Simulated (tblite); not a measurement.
# Geometry relaxation of C4H2Cl2Si (part 1 of 3)

System: C4H2Cl2Si (Si(CCH)2Cl2), SMILES C#C[Si](Cl)(Cl)C#C.
Method: GFN1-xTB, R-SCC, GB solvent (tblite 0.8.0).

The run did not end well. The geometry comes from this level: GFN2-xTB.

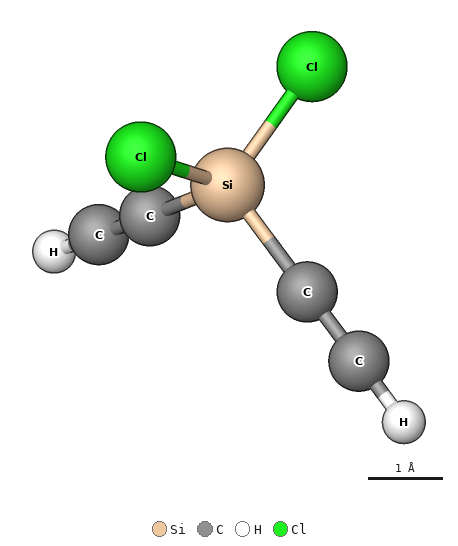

The starting structure (ball-and-stick view, seen at a tilt). Bond lengths as drawn: Cl–Si 2.03 Å, C–C 1.20 Å, C–H 1.05 Å and C–Si 1.85 Å.

### Input (job.py)
```python
import json
import numpy as np
from ase import Atoms
from ase.units import Bohr
from tblite.ase import TBLite
from ase.units import kcal, mol as mol_
from ase.units import Debye
from ase.optimize import MDMin

system = Atoms(["Si", "C", "C", "H", "C", "C", "H", "Cl", "Cl"], positions=Bohr * np.array([
    [-1.411247, -0.008882, -0.984661],
    [-1.347337, -0.036037, 2.510955],
    [-1.336225, -0.058355, 4.781272],
    [-1.316251, -0.071243, 6.768999],
    [1.887893, 0.027136, -2.140531],
    [4.023491, 0.064137, -2.911255],
    [5.898667, 0.099551, -3.570619],
    [-3.216200, 3.138741, -2.201399],
    [-3.182790, -3.155049, -2.252761],
]))
start = system.get_positions()

system.calc = TBLite(
    method="GFN1-xTB",
    multiplicity=1,
    solvation=("gb", 4.81, "p16"),
    verbosity=0,
)
opt = MDMin(system, trajectory="opt.traj", logfile="-")
done = opt.run(fmax=0.02, steps=300)
print("converged:", done, "after", opt.nsteps, "steps")
print(f"Potential energy: {system.get_potential_energy() / (kcal / mol_):.6f} kcal/mol")
print(f"Dipole: {np.linalg.norm(system.get_dipole_moment()) / Debye:.4f} D")
for a, q in zip(system, system.get_charges()):
    print(f"{a.symbol}{a.index + 1} {q:+.4f}")
print("Final positions (angstrom):")
for a in system:
    print(f"{a.symbol:<2} {a.x:12.6f} {a.y:12.6f} {a.z:12.6f}")
print(f"largest displacement {np.linalg.norm(system.positions - start, axis=1).max():.4f} angstrom")
json.dump(dict(energy=system.get_potential_energy(), forces=system.get_forces().tolist(), dipole=system.get_dipole_moment().tolist(), charges=system.get_charges().tolist(),
               symbols=system.get_chemical_symbols(), start=start.tolist(), final=system.positions.tolist(), success=bool(done)), open("results.json", "w"))
```

Machine: 1 thread of Intel Xeon @ 2.50GHz (Skylake/Cascade Lake), 189 GiB of memory available, shared host.

Launched with:
```bash
python job.py
```

### What the program printed
```
Step     Time          Energy          fmax
MDMin:    0 18:59:01     -541.625027        0.990875
MDMin:    1 18:59:01     -541.576245        2.776696
MDMin:    2 18:59:01     -537.537859       30.808054
MDMin:    3 18:59:01     -537.299129       18.470325
MDMin:    4 18:59:01     -538.588858       24.438498
MDMin:    5 18:59:01     -537.084842       16.256292
MDMin:    6 18:59:01     -537.991844       27.267907
MDMin:    7 18:59:02     -537.602932       15.047923
MDMin:    8 18:59:02     -537.181791       30.611066
MDMin:    9 18:59:02     -537.861886       14.441251
MDMin:   10 18:59:02     -536.629930       33.189248
MDMin:   11 18:59:02     -538.158590       13.953931
MDMin:   12 18:59:02     -536.105161       35.337796
MDMin:   13 18:59:02     -538.314018       13.627639
MDMin:   14 18:59:02     -535.633537       37.262712
MDMin:   15 18:59:02     -538.458983       13.403991
MDMin:   16 18:59:02     -535.345167       38.541988
MDMin:   17 18:59:02     -538.570620       13.218620
MDMin:   18 18:59:02     -535.047917       39.641827
MDMin:   19 18:59:02     -538.627688       13.090219
MDMin:   20 18:59:02     -534.815003       40.630835
MDMin:   21 18:59:02     -538.707045       12.972217
MDMin:   22 18:59:02     -534.637183       41.383459
MDMin:   23 18:59:02     -538.762664       12.879791
MDMin:   24 18:59:02     -534.461089       42.022333
MDMin:   25 18:59:02     -538.793587       12.812810
MDMin:   26 18:59:02     -534.324011       42.603415
MDMin:   27 18:59:02     -538.838234       12.745513
MDMin:   28 18:59:02     -534.211479       43.077987
MDMin:   29 18:59:02     -538.872192       12.689761
MDMin:   30 18:59:02     -534.098164       43.494650
MDMin:   31 18:59:02     -538.893217       12.643141
MDMin:   32 18:59:02     -533.995000       43.914253
MDMin:   33 18:59:02     -538.922096       12.599612
MDMin:   34 18:59:02     -533.918409       44.242947
MDMin:   35 18:59:02     -538.946065       12.562142
MDMin:   36 18:59:02     -533.841044       44.536802
MDMin:   37 18:59:02     -538.962253       12.529890
MDMin:   38 18:59:02     -533.768313       44.810019
MDMin:   39 18:59:02     -538.977324       12.504705
MDMin:   40 18:59:02     -533.718049       45.029655
MDMin:   41 18:59:03     -538.994026       12.477595
MDMin:   42 18:59:03     -533.663932       45.242272
MDMin:   43 18:59:03     -539.006810       12.454026
MDMin:   44 18:59:03     -533.611780       45.433498
MDMin:   45 18:59:03     -539.016501       12.437049
MDMin:   46 18:59:03     -533.575478       45.593859
MDMin:   47 18:59:03     -539.028923       12.417031
MDMin:   48 18:59:03     -533.536486       45.752958
MDMin:   49 18:59:03     -539.039292       12.399456
MDMin:   50 18:59:03     -533.498605       45.896223
MDMin:   51 18:59:03     -539.047130       12.384001
MDMin:   52 18:59:03     -533.463628       46.027289
MDMin:   53 18:59:03     -539.054257       12.371520
MDMin:   54 18:59:03     -533.437591       46.136369
MDMin:   55 18:59:03     -539.061846       12.358573
MDMin:   56 18:59:03     -533.410946       46.240314
MDMin:   57 18:59:03     -539.067993       12.347220
MDMin:   58 18:59:03     -533.385859       46.338598
MDMin:   59 18:59:03     -539.073942       12.337485
MDMin:   60 18:59:03     -533.366101       46.422868
MDMin:   61 18:59:03     -539.079936       12.328020
MDMin:   62 18:59:03     -533.346861       46.500793
MDMin:   63 18:59:03     -539.084897       12.319633
MDMin:   64 18:59:03     -533.328610       46.570634
MDMin:   65 18:59:03     -539.088824       12.312180
MDMin:   66 18:59:03     -533.311822       46.633335
MDMin:   67 18:59:03     -539.092175       12.305505
MDMin:   68 18:59:03     -533.296938       46.690105
MDMin:   69 18:59:03     -539.095405       12.299614
MDMin:   70 18:59:03     -533.284519       46.739908
MDMin:   71 18:59:03     -539.098564       12.294269
MDMin:   72 18:59:04     -533.273507       46.785921
MDMin:   73 18:59:04     -539.101716       12.289334
MDMin:   74 18:59:04     -533.263615       46.827471
MDMin:   75 18:59:04     -539.104560       12.284922
MDMin:   76 18:59:04     -533.254523       46.864375
MDMin:   77 18:59:04     -539.106914       12.281005
MDMin:   78 18:59:04     -533.246043       46.897227
MDMin:   79 18:59:04     -539.108814       12.277519
MDMin:   80 18:59:04     -533.238279       46.926520
MDMin:   81 18:59:04     -539.110418       12.274410
MDMin:   82 18:59:04     -533.231369       46.952836
MDMin:   83 18:59:04     -539.111906       12.271622
MDMin:   84 18:59:04     -533.225412       46.976347
MDMin:   85 18:59:04     -539.113351       12.269131
MDMin:   86 18:59:04     -533.220300       46.997296
MDMin:   87 18:59:04     -539.114734       12.266912
MDMin:   88 18:59:04     -533.215841       47.015807
MDMin:   89 18:59:04     -539.115979       12.264952
MDMin:   90 18:59:04     -533.211852       47.032024
MDMin:   91 18:59:04     -539.117023       12.263234
MDMin:   92 18:59:04     -533.208234       47.046152
MDMin:   93 18:59:04     -539.117860       12.261735
MDMin:   94 18:59:04     -533.204989       47.058434
MDMin:   95 18:59:04     -539.118542       12.260431
MDMin:   96 18:59:04     -533.202160       47.069101
MDMin:   97 18:59:04     -539.119136       12.259299
MDMin:   98 18:59:04     -533.199777       47.078330
MDMin:   99 18:59:04     -539.119686       12.258319
MDMin:  100 18:59:04     -533.197815       47.086234
MDMin:  101 18:59:05     -539.120198       12.257481
MDMin:  102 18:59:05     -533.196201       47.092888
MDMin:  103 18:59:05     -539.120648       12.256774
MDMin:  104 18:59:05     -533.194856       47.098368
MDMin:  105 18:59:05     -539.121010       12.256192
MDMin:  106 18:59:05     -533.193726       47.102767
MDMin:  107 18:59:05     -539.121275       12.255723
MDMin:  108 18:59:05     -533.192794       47.106194
MDMin:  109 18:59:05     -539.121460       12.255356
MDMin:  110 18:59:05     -533.192071       47.108762
MDMin:  111 18:59:05     -539.121590       12.255081
MDMin:  112 18:59:05     -533.191567       47.110562
MDMin:  113 18:59:05     -539.121688       12.254887
MDMin:  114 18:59:05     -533.191275       47.111660
MDMin:  115 18:59:05     -539.121760       12.254767
MDMin:  116 18:59:05     -533.191169       47.112102
MDMin:  117 18:59:05     -539.121802       12.254717
MDMin:  118 18:59:05     -533.191214       47.111930
MDMin:  119 18:59:05     -539.121804       12.254732
MDMin:  120 18:59:05     -533.191382       47.111190
MDMin:  121 18:59:05     -539.121760       12.254806
MDMin:  122 18:59:05     -533.191660       47.109932
MDMin:  123 18:59:05     -539.121674       12.254936
MDMin:  124 18:59:05     -533.192046       47.108210
MDMin:  125 18:59:05     -539.121557       12.255114
MDMin:  126 18:59:05     -533.192544       47.106073
MDMin:  127 18:59:05     -539.121418       12.255336
MDMin:  128 18:59:05     -533.193151       47.103557
MDMin:  129 18:59:05     -539.121264       12.255598
MDMin:  130 18:59:05     -533.193856       47.100690
MDMin:  131 18:59:05     -539.121093       12.255897
MDMin:  132 18:59:05     -533.194646       47.097495
MDMin:  133 18:59:05     -539.120902       12.256231
MDMin:  134 18:59:05     -533.195505       47.093995
MDMin:  135 18:59:05     -539.120689       12.256598
MDMin:  136 18:59:05     -533.196427       47.090216
MDMin:  137 18:59:05     -539.120454       12.256993
MDMin:  138 18:59:05     -533.197407       47.086184
MDMin:  139 18:59:05     -539.120202       12.257415
MDMin:  140 18:59:05     -533.198446       47.081923
MDMin:  141 18:59:05     -539.119937       12.257862
MDMin:  142 18:59:06     -533.199542       47.077455
MDMin:  143 18:59:06     -539.119662       12.258331
MDMin:  144 18:59:06     -533.200691       47.072794
MDMin:  145 18:59:06     -539.119377       12.258819
MDMin:  146 18:59:06     -533.201887       47.067955
MDMin:  147 18:59:06     -539.119082       12.259327
MDMin:  148 18:59:06     -533.203122       47.062950
MDMin:  149 18:59:06     -539.118776       12.259853
MDMin:  150 18:59:06     -533.204393       47.057791
MDMin:  151 18:59:06     -539.118458       12.260394
MDMin:  152 18:59:06     -533.205697       47.052493
MDMin:  153 18:59:06     -539.118131       12.260951
MDMin:  154 18:59:06     -533.207032       47.047067
MDMin:  155 18:59:06     -539.117796       12.261520
MDMin:  156 18:59:06     -533.208399       47.041526
MDMin:  157 18:59:06     -539.117455       12.262102
MDMin:  158 18:59:06     -533.209794       47.035877
MDMin:  159 18:59:06     -539.117109       12.262696
MDMin:  160 18:59:06     -533.211214       47.030130
MDMin:  161 18:59:06     -539.116757       12.263300
MDMin:  162 18:59:06     -533.212658       47.024290
MDMin:  163 18:59:06     -539.116399       12.263913
MDMin:  164 18:59:06     -533.214122       47.018366
MDMin:  165 18:59:06     -539.116035       12.264536
MDMin:  166 18:59:06     -533.215605       47.012363
MDMin:  167 18:59:06     -539.115665       12.265167
MDMin:  168 18:59:06     -533.217105       47.006289
MDMin:  169 18:59:06     -539.115292       12.265805
MDMin:  170 18:59:06     -533.218622       47.000149
MDMin:  171 18:59:06     -539.114914       12.266451
MDMin:  172 18:59:06     -533.220155       46.993950
MDMin:  173 18:59:06     -539.114533       12.267103
MDMin:  174 18:59:06     -533.221702       46.987695
MDMin:  175 18:59:06     -539.114149       12.267760
MDMin:  176 18:59:06     -533.223262       46.981388
MDMin:  177 18:59:06     -539.113762       12.268423
MDMin:  178 18:59:06     -533.224834       46.975034
MDMin:  179 18:59:06     -539.113372       12.269092
MDMin:  180 18:59:06     -533.226417       46.968635
MDMin:  181 18:59:07     -539.112978       12.269765
MDMin:  182 18:59:07     -533.228009       46.962197
MDMin:  183 18:59:07     -539.112583       12.270442
MDMin:  184 18:59:07     -533.229611       46.955722
MDMin:  185 18:59:07     -539.112185       12.271123
MDMin:  186 18:59:07     -533.231221       46.949213
MDMin:  187 18:59:07     -539.111785       12.271808
MDMin:  188 18:59:07     -533.232840       46.942673
MDMin:  189 18:59:07     -539.111383       12.272496
MDMin:  190 18:59:07     -533.234466       46.936104
MDMin:  191 18:59:07     -539.110979       12.273187
MDMin:  192 18:59:07     -533.236098       46.929508
MDMin:  193 18:59:07     -539.110574       12.273881
MDMin:  194 18:59:07     -533.237736       46.922889
MDMin:  195 18:59:07     -539.110167       12.274577
MDMin:  196 18:59:07     -533.239380       46.916246
MDMin:  197 18:59:07     -539.109759       12.275276
MDMin:  198 18:59:07     -533.241029       46.909584
MDMin:  199 18:59:07     -539.109349       12.275977
MDMin:  200 18:59:07     -533.242683       46.902903
MDMin:  201 18:59:07     -539.108938       12.276681
MDMin:  202 18:59:07     -533.244341       46.896205
MDMin:  203 18:59:07     -539.108527       12.277386
MDMin:  204 18:59:07     -533.246003       46.889491
MDMin:  205 18:59:07     -539.108114       12.278092
MDMin:  206 18:59:07     -533.247669       46.882763
MDMin:  207 18:59:07     -539.107700       12.278800
MDMin:  208 18:59:07     -533.249337       46.876022
MDMin:  209 18:59:07     -539.107286       12.279510
MDMin:  210 18:59:07     -533.251009       46.869269
MDMin:  211 18:59:07     -539.106871       12.280221
MDMin:  212 18:59:07     -533.252683       46.862505
MDMin:  213 18:59:07     -539.106455       12.280933
MDMin:  214 18:59:07     -533.254360       46.855732
MDMin:  215 18:59:07     -539.106038       12.281646
MDMin:  216 18:59:07     -533.256039       46.848950
MDMin:  217 18:59:07     -539.105621       12.282360
MDMin:  218 18:59:07     -533.257720       46.842161
MDMin:  219 18:59:07     -539.105203       12.283075
MDMin:  220 18:59:07     -533.259403       46.835364
MDMin:  221 18:59:07     -539.104785       12.283791
MDMin:  222 18:59:08     -533.261088       46.828562
MDMin:  223 18:59:08     -539.104367       12.284507
MDMin:  224 18:59:08     -533.262773       46.821753
MDMin:  225 18:59:08     -539.103948       12.285224
MDMin:  226 18:59:08     -533.264460       46.814940
MDMin:  227 18:59:08     -539.103529       12.285942
MDMin:  228 18:59:08     -533.266148       46.808123
MDMin:  229 18:59:08     -539.103110       12.286660
MDMin:  230 18:59:08     -533.267837       46.801303
MDMin:  231 18:59:08     -539.102690       12.287378
MDMin:  232 18:59:08     -533.269526       46.794479
MDMin:  233 18:59:08     -539.102270       12.288097
MDMin:  234 18:59:08     -533.271216       46.787653
MDMin:  235 18:59:08     -539.101850       12.288816
MDMin:  236 18:59:08     -533.272907       46.780825
MDMin:  237 18:59:08     -539.101430       12.289535
MDMin:  238 18:59:08     -533.274598       46.773996
MDMin:  239 18:59:08     -539.101009       12.290254
MDMin:  240 18:59:08     -533.276289       46.767165
MDMin:  241 18:59:08     -539.100589       12.290974
MDMin:  242 18:59:08     -533.277981       46.760334
MDMin:  243 18:59:08     -539.100169       12.291694
MDMin:  244 18:59:08     -533.279672       46.753502
MDMin:  245 18:59:08     -539.099748       12.292414
MDMin:  246 18:59:08     -533.281364       46.746671
MDMin:  247 18:59:08     -539.099327       12.293133
MDMin:  248 18:59:08     -533.283055       46.739840
MDMin:  249 18:59:08     -539.098907       12.293853
MDMin:  250 18:59:08     -533.284746       46.733010
MDMin:  251 18:59:08     -539.098486       12.294573
MDMin:  252 18:59:08     -533.286437       46.726181
MDMin:  253 18:59:08     -539.098066       12.295292
MDMin:  254 18:59:08     -533.288128       46.719353
MDMin:  255 18:59:08     -539.097645       12.296012
MDMin:  256 18:59:08     -533.289818       46.712527
MDMin:  257 18:59:08     -539.097225       12.296731
MDMin:  258 18:59:08     -533.291507       46.705702
MDMin:  259 18:59:08     -539.096805       12.297451
MDMin:  260 18:59:08     -533.293197       46.698880
MDMin:  261 18:59:08     -539.096384       12.298170
MDMin:  262 18:59:08     -533.294885       46.692060
MDMin:  263 18:59:08     -539.095964       12.298889
MDMin:  264 18:59:08     -533.296573       46.685243
MDMin:  265 18:59:09     -539.095544       12.299607
MDMin:  266 18:59:09     -533.298260       46.678428
MDMin:  267 18:59:09     -539.095124       12.300326
MDMin:  268 18:59:09     -533.299946       46.671617
MDMin:  269 18:59:09     -539.094705       12.301044
MDMin:  270 18:59:09     -533.301632       46.664808
MDMin:  271 18:59:09     -539.094285       12.301761
MDMin:  272 18:59:09     -533.303317       46.658003
MDMin:  273 18:59:09     -539.093866       12.302479
MDMin:  274 18:59:09     -533.305001       46.651201
MDMin:  275 18:59:09     -539.093446       12.303196
MDMin:  276 18:59:09     -533.306684       46.644403
MDMin:  277 18:59:09     -539.093027       12.303913
MDMin:  278 18:59:09     -533.308366       46.637609
MDMin:  279 18:59:09     -539.092609       12.304629
MDMin:  280 18:59:09     -533.310047       46.630819
MDMin:  281 18:59:09     -539.092190       12.305345
MDMin:  282 18:59:09     -533.311727       46.624033
MDMin:  283 18:59:09     -539.091772       12.306061
MDMin:  284 18:59:09     -533.313406       46.617251
MDMin:  285 18:59:09     -539.091353       12.306776
MDMin:  286 18:59:09     -533.315083       46.610473
MDMin:  287 18:59:09     -539.090936       12.307491
MDMin:  288 18:59:09     -533.316760       46.603700
MDMin:  289 18:59:09     -539.090518       12.308205
MDMin:  290 18:59:09     -533.318435       46.596932
MDMin:  291 18:59:09     -539.090100       12.308919
MDMin:  292 18:59:09     -533.320110       46.590168
MDMin:  293 18:59:09     -539.089683       12.309632
MDMin:  294 18:59:09     -533.321783       46.583409
MDMin:  295 18:59:09     -539.089266       12.310345
MDMin:  296 18:59:09     -533.323455       46.576655
MDMin:  297 18:59:09     -539.088850       12.311058
MDMin:  298 18:59:09     -533.325125       46.569906
MDMin:  299 18:59:09     -539.088433       12.311770
MDMin:  300 18:59:09     -533.326794       46.563162
converged: False after 300 steps
Potential energy: -12298.808147 kcal/mol
Dipole: 0.4624 D
Si1 +0.3795
C2 -0.1078
C3 -0.0348
H4 +0.0251
C5 -0.1078
C6 -0.0348
H7 +0.0251
Cl8 -0.0724
Cl9 -0.0722
Final positions (angstrom):
Si    -0.802229    -0.003314    -0.559335
C     -0.742132    -0.020587     1.444261
C     -0.710398    -0.028914     2.446315
H     -0.679190    -0.039413     3.694791
C      1.098168     0.018654    -1.196739
C      2.049450     0.032863    -1.513065
H      3.231736     0.049725    -1.915149
Cl    -1.735258     1.667229    -1.185746
Cl    -1.710146    -1.676244    -1.215333
largest displacement 0.1192 angstrom
```

### Trajectory as extended XYZ (Å, eV, eV/Å), 51 of the 301 frames kept, from step=0 to step=300
```
9
Properties=species:S:1:pos:R:3:forces:R:3 step=0 energy=-541.62503
Si   -0.7468   -0.0047   -0.5211   -0.2573   0.0003  -0.1774
C    -0.7130   -0.0191    1.3287    0.0001   0.0040  -0.9909
C    -0.7071   -0.0309    2.5301    0.0190   0.0013   0.5901
H    -0.6965   -0.0377    3.5820   -0.0027  -0.0064   0.3513
C     0.9990    0.0144   -1.1327   -0.9125  -0.0156   0.3367
C     2.1291    0.0339   -1.5406    0.5518   0.0127  -0.1747
H     3.1214    0.0527   -1.8895    0.3235   0.0011  -0.1277
Cl   -1.7019    1.6609   -1.1649    0.1366  -0.1551   0.0946
Cl   -1.6843   -1.6696   -1.1921    0.1416   0.1577   0.0979
9
Properties=species:S:1:pos:R:3:forces:R:3 step=6 energy=-537.99184
Si   -0.7985   -0.0046   -0.5577    1.2681   0.0045   0.8887
C    -0.7140   -0.0198    1.3783   -0.2577   0.2181 -24.0247
C    -0.7069   -0.0299    2.4485    0.2022  -0.2334  26.5775
H    -0.6955   -0.0386    3.6730   -0.0212   0.0227  -3.6271
C     1.0462    0.0148   -1.1512  -23.2714  -0.4017   8.2441
C     2.0510    0.0327   -1.5114   25.6776   0.4594  -9.1645
H     3.2071    0.0539   -1.9200   -3.4347  -0.0669   1.2219
Cl   -1.7038    1.6664   -1.1661   -0.0835   0.1695  -0.0558
Cl   -1.6856   -1.6750   -1.1934   -0.0794  -0.1722  -0.0603
```

Time and hardware: the tblite run behind this (9 atoms in its input) lasted 12 s of wall time on one thread of Intel Xeon at 2.5 GHz (Skylake/Cascade Lake). The machine was shared with other jobs, which can slow a run.
